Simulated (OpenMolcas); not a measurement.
# [CrCNSCl5]4− (SMILES N#C[S][Cr-4]([Cl])([Cl])([Cl])([Cl])[Cl]), step by step

Wanted: a series of 10 runs (ROHF/ANO-RCC-MB, CASSCF(4,5)/ANO-RCC-VDZ, CASPT2(4,5)/ANO-RCC-VDZ, PC-NEVPT2(4,5)/ANO-RCC-VDZ, MC-PDFT[ftrevPBE](4,5)/ANO-RCC-VDZ, SC-NEVPT2(4,5)/ANO-RCC-VDZ) of CCl5CrNS. 

The calculation is run with OpenMolcas 26.06.

## Step 1: The structure to begin with

The species is [CrCNSCl5]4− (9 atoms), meant as a quintet with charge -4. SMILES: `N#C[S][Cr-4]([Cl])([Cl])([Cl])([Cl])[Cl]`. The shape comes from GFN2-xTB, which is rough for such elements, and wasn't checked as a minimum. This is one conformer, not always the lowest.

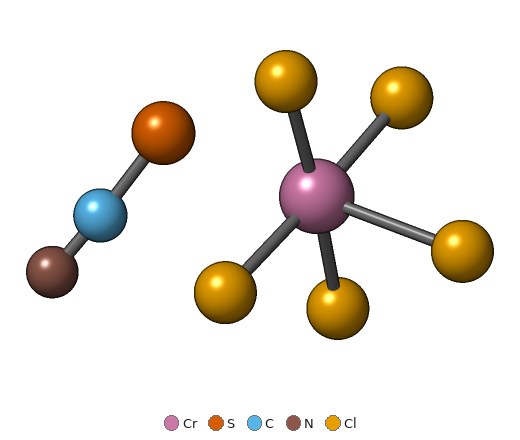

The structure, seen from a chosen angle (chromium pink, sulfur orange, carbon blue, nitrogen brown, chlorine amber).

## Step 2: The energy at ROHF/ANO-RCC-MB (DKH2) (run 1)

Input file step1.inp:

```
&GATEWAY
 Coord
 9
 angstrom
 Cr      -0.355120      -0.375690      -0.849880
 S       -0.094670      -0.332660       2.139840
 C        0.872170       0.903060       2.542460
 N        1.556270       1.778710       2.892820
 Cl      -0.595410      -0.503420      -3.620780
 Cl       2.045720      -0.309730      -1.003160
 Cl      -2.733030      -0.418740      -0.521310
 Cl      -0.421910       2.026190      -0.922570
 Cl      -0.274020      -2.767720      -0.657410
 Basis = ANO-RCC-MB
 Group = NoSym

&SEWARD

&SCF
 UHF
 Charge = -4
 Spin = 5
 PrOrbitals = 1 1

&RASSCF
 FileOrb = $Project.UnaOrb
 Spin = 5
 Nactel = 4 0 0
 Inactive = 69
 Ras2 = 4
 OutOrbitals = Canonical
 OrbListing = Few
```

The run is started by

```sh
$ export MOLCAS_MEM=1860
$ pymolcas step1.inp > step1.log
```

Output:

```text
--- Start Module: gateway ---
[...]
--- Stop Module: gateway /rc=_RC_ALL_IS_WELL_ ---
[...]
      Basis functions           82
[...]
--- Start Module: scf ---
[...]
       Convergence after  34 Iterations
[...]
::    Total SCF energy                              -3844.7078573467
[...]
      Total spin, S                                     2.0011407538
[...]
--- Stop Module: scf /rc=_RC_ALL_IS_WELL_ ---
[...]
--- Start Module: rasscf ---
[...]
      Number of active orbitals                  4
[...]
      Spin quantum number                      2.0
[...]
      Active orbitals                            4
[...]
      Number of CSFs                             1
[...]
      Number of root(s) required                 1
[...]
      Convergence after  7 iterations
[...]
      printout of CI-coefficients larger than  0.05 for root  1
      energy=   -3844.706527
      conf/sym  1111     Coeff  Weight
             1  uuuu   1.00000 1.00000
      Natural orbitals and occupation numbers for root  1
      sym 1:   1.000000   1.000000   1.000000   1.000000
      ************************************************************************************************************************
      *                                                    Final results                                                     *
[...]
::    RASSCF root number  1 Total energy:  -3844.70652714
[...]
      Total electronic charge=  142.000000
      Total            charge=   -4.000000
[...]
      Dipole Moment (debye):
      Origin of the operator (angstrom)=   -0.2051   -0.2227   -0.4912
                   X= -7.5568E-01               Y= -1.0794E+00               Z=  2.0512E+00           Total=  2.4380E+00
      Center of Charge (angstrom)
[...]
--- Stop Module: rasscf /rc=_RC_ALL_IS_WELL_ ---
[...]
```

Run time: 32 s. Hardware: 1 thread of Arm Neoverse V1, shared host; peak memory 0.51 GiB.

## Step 3: The excited states at CASSCF(4,5)/ANO-RCC-VDZ (DKH2, RICD fitting, 5 states averaged) (run 2)

Input file step2.input:

```
&GATEWAY
  COORD
  9
  angstrom
  Cr      -0.355120      -0.375690      -0.849880
  S       -0.094670      -0.332660       2.139840
  C        0.872170       0.903060       2.542460
  N        1.556270       1.778710       2.892820
  Cl      -0.595410      -0.503420      -3.620780
  Cl       2.045720      -0.309730      -1.003160
  Cl      -2.733030      -0.418740      -0.521310
  Cl      -0.421910       2.026190      -0.922570
  Cl      -0.274020      -2.767720      -0.657410
  BASIS=ANO-RCC-MB
  GROUP=NoSym

&SEWARD

&RASSCF
  FILEORB=$CurrDir/step1.RasOrb
  SPIN=5
  NACTEL=4 0 0
  INACTIVE=69
  RAS2=5
  CIROOT=5 5 1
  ORBLISTING=Nothing
>>> COPY $Project.RunFile RUNFIL1
>>> COPY $Project.RasOrb INPORB

&GATEWAY
  COORD
  9
  angstrom
  Cr      -0.355120      -0.375690      -0.849880
  S       -0.094670      -0.332660       2.139840
  C        0.872170       0.903060       2.542460
  N        1.556270       1.778710       2.892820
  Cl      -0.595410      -0.503420      -3.620780
  Cl       2.045720      -0.309730      -1.003160
  Cl      -2.733030      -0.418740      -0.521310
  Cl      -0.421910       2.026190      -0.922570
  Cl      -0.274020      -2.767720      -0.657410
  BASIS=ANO-RCC-VDZ
  GROUP=NoSym
  RICD

&SEWARD
>>> COPY $Project.RunFile RUNFIL2

&EXPBAS

&RASSCF
  FILEORB=$Project.ExpOrb
  SPIN=5
  NACTEL=4 0 0
  INACTIVE=69
  RAS2=5
  CIROOT=5 5 1
  ORBLISTING=Few
  ORBAPPEAR=Compact
```

The run is started by

```sh
$ export MOLCAS_MEM=1860
$ pymolcas step2.input > step2.log
```

Output:

```text
--- Start Module: gateway ---
[...]
      Basis functions           82
[...]
      Number of active orbitals                  5
[...]
      Spin quantum number                      2.0
[...]
      Active orbitals                            5
[...]
      Number of CSFs                             5
[...]
      Number of root(s) required                 5
[...]
      Convergence after 15 iterations
[...]
      printout of CI-coefficients larger than  0.05 for root  1
      energy=   -3844.743091
      conf/sym  11111     Coeff  Weight
             1  uuuu0   0.13790 0.01902
             2  uuu0u   0.69428 0.48202
             3  uu0uu  -0.67271 0.45254
             4  u0uuu   0.21529 0.04635
[...]
      Natural orbitals and occupation numbers for root  1
      sym 1:   1.000000   1.000000   0.000000   1.000000   1.000000
      Natural orbitals and occupation numbers for root  2
      sym 1:   1.000000   1.000000   1.000000   1.000000   0.000000
      Natural orbitals and occupation numbers for root  3
      sym 1:   1.000000   1.000000   0.000000   1.000000   1.000000
[...]
::    RASSCF root number  1 Total energy:  -3844.74309077
::    RASSCF root number  2 Total energy:  -3844.70538886
[...]
      Basis functions          123
[...]
--- Start Module: expbas ---
[...]
      Convergence after 12 iterations
[...]
      Natural orbitals and occupation numbers for root  2
      sym 1:   1.000000   0.000000   1.000000   1.000000   1.000000
      Natural orbitals and occupation numbers for root  3
      sym 1:   1.000000   1.000000   0.000000   1.000000   1.000000
      Natural orbitals and occupation numbers for root  4
      sym 1:   1.000000   1.000000   1.000000   0.000000   1.000000
      Natural orbitals and occupation numbers for root  5
      sym 1:   0.000000   1.000000   1.000000   1.000000   1.000000
      ************************************************************************************************************************
      *                                                    Final results                                                     *
[...]
::    RASSCF root number  2 Total energy:  -3845.02484603
::    RASSCF root number  3 Total energy:  -3845.01706015
::    RASSCF root number  4 Total energy:  -3845.01261902
::    RASSCF root number  5 Total energy:  -3845.01220913
[...]
      Total electronic charge=  142.000000
      Total            charge=   -4.000000
[...]
      Dipole Moment (debye):
      Origin of the operator (angstrom)=   -0.2051   -0.2227   -0.4912
                   X= -1.2709E+00               Y= -1.7315E+00               Z=  1.7598E+00           Total=  2.7767E+00
      Center of Charge (angstrom)
[...]
```

It took 48 s on 1 thread of Arm Neoverse V1, shared host; peak memory 0.51 GiB.

The roots found:

```
excited state  energy (eV)
            1        0.788
            2        1.000
            3        1.121
            4        1.132
```

Runs 3 to 8 aren't shown in full; the table further down has their settings and results.

## Step 4: A single-point energy at CASPT2(4,5)/ANO-RCC-VDZ (DKH2, RICD fitting, ipea shift 0.25 Eh, pt2 variant SS) (run 9)

Input file step9.inp:

```
* CCl5CrNS CASPT2

&GATEWAY
 Coord
 9
 angstrom
 Cr      -0.355120      -0.375690      -0.849880
 S       -0.094670      -0.332660       2.139840
 C        0.872170       0.903060       2.542460
 N        1.556270       1.778710       2.892820
 Cl      -0.595410      -0.503420      -3.620780
 Cl       2.045720      -0.309730      -1.003160
 Cl      -2.733030      -0.418740      -0.521310
 Cl      -0.421910       2.026190      -0.922570
 Cl      -0.274020      -2.767720      -0.657410
 Basis = ANO-RCC-VDZ
 Group = NoSym
 RICD

&SEWARD

&RASSCF
 FileOrb = $CurrDir/step2.RasOrb
 Spin = 5
 Nactel = 4 0 0
 Inactive = 69
 Ras2 = 5
 OrbListing = Few
 OrbAppear = Compact

&CASPT2
 Imaginary = 0.2
```

The run is started by

```sh
$ export MOLCAS_MEM=1860
$ pymolcas step9.inp > step9.log
```

Output:

```text
--- Start Module: gateway ---
[...]
--- Stop Module: gateway /rc=_RC_ALL_IS_WELL_ ---
[...]
      Basis functions          123
[...]
--- Start Module: rasscf ---
[...]
      Number of active orbitals                  5
[...]
      Spin quantum number                      2.0
[...]
      Active orbitals                            5
[...]
      Number of CSFs                             5
[...]
      Number of root(s) required                 1
[...]
      Convergence after  9 iterations
[...]
      printout of CI-coefficients larger than  0.05 for root  1
      energy=   -3845.056157
      conf/sym  11111     Coeff  Weight
             1  uuuu0   1.00000 1.00000
      Natural orbitals and occupation numbers for root  1
      sym 1:   1.000000   1.000000   1.000000   1.000000   0.000000
      ************************************************************************************************************************
      *                                                    Final results                                                     *
[...]
::    RASSCF root number  1 Total energy:  -3845.05615698
[...]
      Total electronic charge=  142.000000
      Total            charge=   -4.000000
[...]
      Dipole Moment (debye):
      Origin of the operator (angstrom)=   -0.2051   -0.2227   -0.4912
                   X= -1.3078E+00               Y= -1.7766E+00               Z=  1.7995E+00           Total=  2.8469E+00
      Center of Charge (angstrom)
[...]
--- Stop Module: rasscf /rc=_RC_ALL_IS_WELL_ ---
[...]
--- Start Module: caspt2 ---
[...]
      E2 (Variational):          -0.6665789482
      Total energy:           -3845.7227359252
[...]
      Reference weight:           0.78825
[...]
::    CASPT2 Root  1     Total energy:  -3845.72273593
[...]
--- Stop Module: caspt2 /rc=_RC_ALL_IS_WELL_ ---
[...]
```

Run time: 22 s. Hardware: 1 thread of Arm Neoverse V1, shared host; peak memory 0.16 GiB.

## Step 5: The energy at SC-NEVPT2(4,5)/ANO-RCC-VDZ (DKH2, RICD fitting, pt2 variant SC-NEVPT2) (run 10)

Input file step10.inp:

```
* CCl5CrNS NEVPT2
&gateway
coord
9
angstrom
Cr      -0.355120      -0.375690      -0.849880
S       -0.094670      -0.332660       2.139840
C        0.872170       0.903060       2.542460
N        1.556270       1.778710       2.892820
Cl      -0.595410      -0.503420      -3.620780
Cl       2.045720      -0.309730      -1.003160
Cl      -2.733030      -0.418740      -0.521310
Cl      -0.421910       2.026190      -0.922570
Cl      -0.274020      -2.767720      -0.657410
basis
ANO-RCC-VDZ
group
NoSym
ricd
&seward
&rasscf
fileorb
$CurrDir/step2.RasOrb
spin
5
nactel
4 0 0
inactive
69
ras2
5
orblisting
Few
orbappear
Compact
&caspt2
sc-nevpt2
```

The run is started by

```sh
$ export MOLCAS_MEM=1860
$ pymolcas step10.inp > step10.log
```

Output:

```text
--- Start Module: gateway ---
[...]
--- Stop Module: gateway /rc=_RC_ALL_IS_WELL_ ---
[...]
      Basis functions          123
[...]
--- Start Module: rasscf ---
[...]
      Number of active orbitals                  5
[...]
      Spin quantum number                      2.0
[...]
      Active orbitals                            5
[...]
      Number of CSFs                             5
[...]
      Number of root(s) required                 1
[...]
      Convergence after  9 iterations
[...]
      printout of CI-coefficients larger than  0.05 for root  1
      energy=   -3845.056157
      conf/sym  11111     Coeff  Weight
             1  uuuu0   1.00000 1.00000
      Natural orbitals and occupation numbers for root  1
      sym 1:   1.000000   1.000000   1.000000   1.000000   0.000000
      ************************************************************************************************************************
      *                                                    Final results                                                     *
[...]
::    RASSCF root number  1 Total energy:  -3845.05615698
[...]
      Total electronic charge=  142.000000
      Total            charge=   -4.000000
[...]
      Dipole Moment (debye):
      Origin of the operator (angstrom)=   -0.2051   -0.2227   -0.4912
                   X= -1.3078E+00               Y= -1.7766E+00               Z=  1.7995E+00           Total=  2.8469E+00
      Center of Charge (angstrom)
[...]
--- Stop Module: rasscf /rc=_RC_ALL_IS_WELL_ ---
[...]
--- Start Module: caspt2 ---
[...]
      E2 (Variational):          -0.6480543584
[...]
      E2 (Variational):          -0.6480425962
      Total energy:           -3845.7041995732
[...]
      Reference weight:           0.79175
[...]
::    SC-NEVPT2 Root  1     Total energy:  -3845.70419957
[...]
--- Stop Module: caspt2 /rc=_RC_ALL_IS_WELL_ ---
[...]
```

Wall time 19 s (1 thread of Arm Neoverse V1, shared host); peak memory 0.16 GiB.

## Step 6: Overview of the runs

```
run                                                                                                                      level  integral approximation       task     partner   energy (Eh)  wall time
  1                                                                                                     ROHF/ANO-RCC-MB (DKH2)                    none     energy        base  -3844.706527       32 s
  2                                                            CASSCF(4,5)/ANO-RCC-VDZ (DKH2, RICD fitting, 5 states averaged)                    RICD    excited        base  -3845.053817       48 s
  3  CASSCF(4,5)/ANO-RCC-VDZ (DKH2, RICD fitting, multiplet size 5, 5 states averaged, second multiplicity 3, second roots 10)                    RICD  magnetism        base  -3845.053817       32 s
  4     CASPT2(4,5)/ANO-RCC-VDZ (DKH2, RICD fitting, ipea shift 0.25 Eh, multiplet size 5, pt2 variant XMS, 5 states averaged)                    RICD  magnetism        base  -3845.726859       87 s
  5                               PC-NEVPT2(4,5)/ANO-RCC-VDZ (DKH2, RICD fitting, pt2 variant QD-PC-NEVPT2, 5 states averaged)                    RICD    excited        base  -3845.701918       29 s
  6                                                 MC-PDFT[ftrevPBE](4,5)/ANO-RCC-VDZ (DKH2, RICD fitting, 5 states averaged)                    RICD    excited        base  -3851.054629       31 s
  7                                           CASPT2(4,5)/ANO-RCC-VDZ (DKH2, RICD fitting, ipea shift 0.25 Eh, pt2 variant SS)                    RICD     energy  other spin  -3845.641979       29 s
  8                                                     SC-NEVPT2(4,5)/ANO-RCC-VDZ (DKH2, RICD fitting, pt2 variant SC-NEVPT2)                    RICD     energy  other spin  -3845.628184       27 s
  9                                           CASPT2(4,5)/ANO-RCC-VDZ (DKH2, RICD fitting, ipea shift 0.25 Eh, pt2 variant SS)                    RICD     energy        base  -3845.722736       22 s
 10                                                     SC-NEVPT2(4,5)/ANO-RCC-VDZ (DKH2, RICD fitting, pt2 variant SC-NEVPT2)                    RICD     energy        base  -3845.704200       19 s
```

## Step 7: Outcome

| quantity | value |
| --- | --- |
| run 10, SC-NEVPT2(4,5)/ANO-RCC-VDZ: total energy | -3845.70420 Eh |
| vertical energy of the triplet above the quintet, CASPT2(4,5)/ANO-RCC-VDZ | 2.198 eV |
| vertical energy of the triplet above the quintet, SC-NEVPT2(4,5)/ANO-RCC-VDZ | 2.068 eV |

What this shows: At CASPT2(4,5)/ANO-RCC-VDZ: at this shape the triplet lies 2.20 eV (212 kJ/mol) above the quintet. At SC-NEVPT2(4,5)/ANO-RCC-VDZ: at this shape the triplet lies 2.07 eV (200 kJ/mol) above the quintet. In run 1 the basis is minimal, so the values are rough. All runs together took 5.9 min, the longest 87 s.
